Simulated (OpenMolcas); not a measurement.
Single-point calculation, with input and output: BH3

BH3, multiplicity 3, computed with CASSCF/3-21G (OpenMolcas 26.06).

The geometry is that of the parent species in another charge or spin state. The geometry comes from this level: PBE0-D4/def2-TZVP.

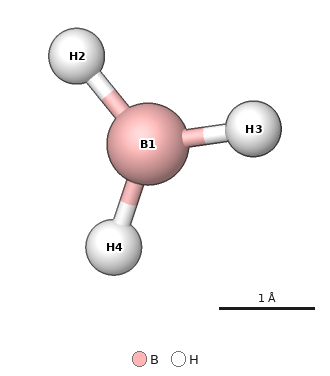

Figure 1. The structure (ball-and-stick view, seen at a tilt; atoms are numbered from 1 in the order of the input). Bond lengths as drawn: B–H 1.19 Å.

The input:
```
&GATEWAY
BASLIB = $CurrDir
COORD
4
bohr
B      0.02626719    -0.02853486    -0.00963760
H      1.85608900     0.72130846     1.07487622
H     -0.52194236    -2.21438107     0.08125822
H     -1.25553404     1.40765699    -1.18466931
BASIS = 3-21G
GROUP = NoSym
&SEWARD
&RASSCF
FILEORB = $CurrDir/step1.RasOrb
SPIN = 3
NACTEL = 6 0 0
INACTIVE = 1
RAS2 = 7
ORBLISTING = Nothing
```

Run on 1 thread of Arm Neoverse V1, 112 GiB of memory available, shared host.

Launch command:
```bash
export MOLCAS_MEM=1860
pymolcas step2.input > step2.log
```

The program's output:
```
--- Start Module: gateway ---

                                              &GATEWAY

                       available to each process: 1.9 GB of memory, 1 thread

 Basis Set     1 Label: B.3-21G
 Basis set is read from library:.
 basistype.tbl is not found

 Basis Set     2 Label: H.3-21G
 Basis set is read from library:.
 basistype.tbl is not found

++    Symmetry information:
      ---------------------

                    Character Table for C1

                             E
                    a        1  x, y, xy, Rz, z, xz, Ry, yz, Rx, I
--

++    Basis set information:
      ----------------------

      Basis set label: B.3-21G.........

      Electronic valence basis set:
      ------------------
      Associated Effective Charge   5.000000 au
      Associated Actual Charge      5.000000 au
      Nuclear Model: Point charge

      Shell  nPrim  nBasis  Cartesian Spherical Contaminant
         s       6       3        X
         p       3       2        X

      Basis set label: H.3-21G.........

      Electronic valence basis set:
      ------------------
      Associated Effective Charge   1.000000 au
      Associated Actual Charge      1.000000 au
      Nuclear Model: Point charge

      Shell  nPrim  nBasis  Cartesian Spherical Contaminant
         s       3       2        X
--

++    Molecular structure info:
      -------------------------

                    ************************************************
                    **** Cartesian Coordinates / bohr, angstrom ****
                    ************************************************

     Center  Label                x              y              z                     x              y              z
        1      B1               0.026267      -0.028535      -0.009638              0.013900      -0.015100      -0.005100
        2      H2               1.856089       0.721308       1.074876              0.982200       0.381700       0.568800
        3      H3              -0.521942      -2.214381       0.081258             -0.276200      -1.171800       0.043000
        4      H4              -1.255534       1.407657      -1.184669             -0.664400       0.744900      -0.626900

                    ***************************************
                    *    InterNuclear Distances / bohr    *
                    ***************************************

               1 B1            2 H2            3 H3            4 H4
    1 B1       0.000000
    2 H2       2.255368        0.000000
    3 H3       2.255376        3.906480        0.000000
    4 H4       2.255296        3.906254        3.906391        0.000000

                    *******************************************
                    *    InterNuclear Distances / angstrom    *
                    *******************************************

               1 B1            2 H2            3 H3            4 H4
    1 B1       0.000000
    2 H2       1.193489        0.000000
    3 H3       1.193493        2.067220        0.000000
    4 H4       1.193451        2.067100        2.067173        0.000000

                    **************************************
                    *    Valence Bond Angles / degree    *
                    **************************************
                          Atom centers                 Phi
                      2 H2       1 B1       3 H3       120.00
                      2 H2       1 B1       4 H4       120.00
                      3 H3       1 B1       4 H4       120.00
--

            Nuclear Potential Energy              7.41883824 au

--- Stop Module: gateway /rc=_RC_ALL_IS_WELL_ ---

--- Start Module: seward ---

                                              &SEWARD

                       available to each process: 1.9 GB of memory, 1 thread

               SEWARD will generate:
                  Multipole Moment integrals up to order  2
                  Kinetic Energy integrals
                  Nuclear Attraction integrals (point charge)
                  One-Electron Hamiltonian integrals
                  Velocity integrals
                  Orbital angular momentum around (  0.0263  -0.0285  -0.0096 )
                  Velocity quadrupole around (  0.0263  -0.0285  -0.0096 )
                  Two-Electron Repulsion integrals

                   Integrals are discarded if absolute value <: 1.00E-14
                   Integral cutoff threshold is set to       <: 1.00E-16

            Nuclear Potential Energy              7.41883824 au

      Basis set specifications :
      Symmetry species         a
      Basis functions           15

--- Stop Module: seward /rc=_RC_ALL_IS_WELL_ ---

--- Start Module: rasscf ---

                                              &RASSCF

                       available to each process: 1.9 GB of memory, 1 thread

      Header of the ONEINT file:
      --------------------------

      OrdInt status: non-squared

      Cartesian coordinates in angstrom:
      -----------------------------------------------------
      No.  Label        X            Y            Z
      -----------------------------------------------------
       1   B1         0.01390000  -0.01510000  -0.00510000
       2   H2         0.98220000   0.38170000   0.56880000
       3   H3        -0.27620000  -1.17180000   0.04300000
       4   H4        -0.66440000   0.74490000  -0.62690000
      -----------------------------------------------------
      Nuclear repulsion energy =    7.41883824

++    Wave function specifications:
      -----------------------------

      Number of closed shell electrons           2
      Number of electrons in active shells       6
      Max number of holes in RAS1 space          0
      Max nr of electrons in RAS3 space          0
      Number of inactive orbitals                1
      Number of active orbitals                  7
      Number of secondary orbitals               7
      Spin quantum number                      1.0
      State symmetry                             1
--

++    Orbital specifications:
      -----------------------

      Symmetry species                           1
                                                 a
      Frozen orbitals                            0
      Inactive orbitals                          1
      Active orbitals                            7
      RAS1 orbitals                              0
      RAS2 orbitals                              7
      RAS3 orbitals                              0
      Secondary orbitals                         7
      Deleted orbitals                           0
      Number of basis functions                 15
--

++    CI expansion specifications:
      ----------------------------

      Number of CSFs                           588
      Number of determinants                   735
      Number of root(s) required                 1
      Root chosen for geometry opt.              1
      CI root used                               1

      highest root included in the CI            1
      max. size of the explicit Hamiltonian    200
--

++    Optimization specifications:
      ----------------------------

      RASSCF algorithm: Conventional
      Maximum number of macro iterations       200
      Maximum number of SX iterations          100
      Threshold for RASSCF energy            1.000E-08
      Threshold for max MO rotation          1.000E-01
      Threshold for max BLB element          1.000E-04
      Level shift parameter                  5.000E-01
      Make Quasi-Newton update
--

      The MO-coefficients are taken from the file:
      step1.RasOrb
      Title: RASSCF canonical orbitals for CASPT2

      Total molecular charge    0.00

      ************************************************************************************************************************
      *                                            Wave function control section                                             *
      ************************************************************************************************************************

                                         RASSCF iterations: Energy and convergence statistics
                                         ----------------------------------------------------

          iter iter root      energy       change     param      element    value   shift minimum  type update hh:mm:ss
 Nr of preliminary CI iterations:   3
        1   1   17    1   -26.05674609    0.00E+00   3.61E-01*   3  15 1  9.50E-03*  0.00   0.00    SX    NO    0:00:00
        2   4    9    1   -26.07712955   -2.04E-02*  1.09E-01*   2  14 1 -7.22E-03*  0.00   0.00    SX    NO    0:00:00
        3   3    9    1   -26.08015292   -3.02E-03*  4.89E-02    3  10 1 -4.89E-03*  0.00   0.00    SX    NO    0:00:00
        4   3    9    1   -26.08072437   -5.71E-04*  2.70E-02    3  10 1 -3.00E-03*  0.00   0.00    SX    NO    0:00:00
        5   3    8    1   -26.08085701   -1.33E-04*  2.57E-02    3  10 1 -1.62E-03*  0.00   2.04    LS   YES    0:00:00
        6   3    8    1   -26.08090319   -4.62E-05*  7.63E-03    3  15 1 -8.82E-04*  0.00   1.10    QN   YES    0:00:00
        7   3    8    1   -26.08091025   -7.06E-06*  8.81E-03    3  15 1 -4.41E-04*  0.00   2.19    LS   YES    0:00:00
        8   4    8    1   -26.08091315   -2.90E-06*  2.89E-03    3  10 1  2.64E-04*  0.00   1.01    QN   YES    0:00:00
        9   3    7    1   -26.08091405   -8.98E-07* -8.69E-04    3  10 1  1.09E-04*  0.00   1.32    QN   YES    0:00:00
       10   3    6    1   -26.08091415   -9.62E-08* -1.71E-04    5  11 1  1.31E-05   0.00   1.13    QN   YES    0:00:00
       11   1    5    1   -26.08091415   -5.26E-09  -6.41E-05    1   9 1 -5.11E-06   0.00   1.16    QN   YES    0:00:00
      Convergence after 11 iterations
       12   1    5    1   -26.08091415   -4.97E-10  -6.41E-05    3  15 1 -1.68E-06   0.00   1.16    QN   YES    0:00:00

      ************************************************************************************************************************
                                                      Wave function printout:
                       occupation of active orbitals, and spin coupling of open shells (u,d: Spin up or down)
      ************************************************************************************************************************

      Note: transformation to natural orbitals
      has been made, which may change the order of the CSFs.

      printout of CI-coefficients larger than  0.05 for root  1
      energy=     -26.080914
      conf/sym  1111111     Coeff  Weight
             1  22uu000  -0.97863 0.95772
            22  u2duu00  -0.07042 0.00496
            27  202u00u  -0.06986 0.00488
            29  ud2u0u0   0.05338 0.00285
            39  u2ud00u   0.07539 0.00568
           187  20uu020   0.05706 0.00326
           192  20uu002   0.05303 0.00281
           200  uduu0ud  -0.05889 0.00347

      Natural orbitals and occupation numbers for root  1
      sym 1:   1.969991   1.962608   1.006883   1.000000   0.011225   0.021100   0.028193

      ************************************************************************************************************************
      *                                                    Final results                                                     *
      ************************************************************************************************************************

++    Final optimization conditions:
      ------------------------------

      Average CI energy                             -26.08091415
      RASSCF energy for state  1                    -26.08091415
      Super-CI energy                                -0.00000000
      RASSCF energy change                            0.00000000
      Max change in MO coefficients               1.850E-04
      Max non-diagonal density matrix element    -6.410E-05
      Maximum BLB matrix element                 -1.677E-06
      (orbital pair   3,  15 in symmetry   1)
      Norm of electronic gradient            3.470E-06
--

      Final state energy(ies):
      ------------------------

::    RASSCF root number  1 Total energy:    -26.08091415
      Von Neumann Entropy (Root   1) =  1.24458

      Mulliken population analysis for root number:  1
      -----------------------------------------------

++    Molecular charges:
      ------------------

      Mulliken charges per centre
      ---------------------------

                B1      H2      H3      H4
      Total    5.3920  0.7599  0.9247  0.9234

      N-E     -0.3920  0.2401  0.0753  0.0766

      Total electronic charge=    8.000000

      Total            charge=   -0.000000
--

      Expectation values of various properties for root number:  1
      -----------------------------------------------------------

++    Molecular properties:
      ---------------------

      Charge (e):
                      =   -0.0000
      Dipole Moment (debye):
      Origin of the operator (angstrom)=    0.0139   -0.0151   -0.0051
                   X=  9.2024E-01               Y=  3.8446E-01               Z=  5.4412E-01           Total=  1.1361E+00
      Quadrupole Moment (debye*angstrom):
      Origin of the operator (angstrom)=    0.0139   -0.0151   -0.0051
                  XX= -7.8626E+00              XY=  9.5801E-01              XZ=  1.9147E+00              YY= -9.0558E+00
                  YZ=  2.4333E-01              ZZ= -9.7300E+00
      In traceless form (debye*angstrom)
                  XX=  1.5303E+00              XY=  1.4370E+00              XZ=  2.8720E+00              YY= -2.5954E-01
                  YZ=  3.6500E-01              ZZ= -1.2708E+00
--

      Mulliken spin population analysis for root number:  1
      ---------------------------------------------------

++    Molecular charges:
      ------------------

      Mulliken spin population per centre
      ---------------------------

                B1      H2      H3      H4
      Total    1.3809  0.5484  0.0336  0.0372

      Total electronic spin=    2.000000
--

      Average orbitals are written to the RASORB file
      Natural orbitals for root   1 are written to the RASORB.1 file
      Spin density orbitals for root   1 are written to the SPDORB.1 file

--- Stop Module: rasscf /rc=_RC_ALL_IS_WELL_ ---

.##################.
.# Happy landing! #.
.##################.

    Timing: Wall=1.75 User=1.35 System=0.37
```

Results in brief:

| quantity | value |
| --- | --- |
| outcome | converged |
| total energy | −26.080914 hartree |
| CASSCF energy | −26.080914 hartree |
| basis functions | 15 |
| wall time | 2 s |
| peak memory | 0.37 GiB |
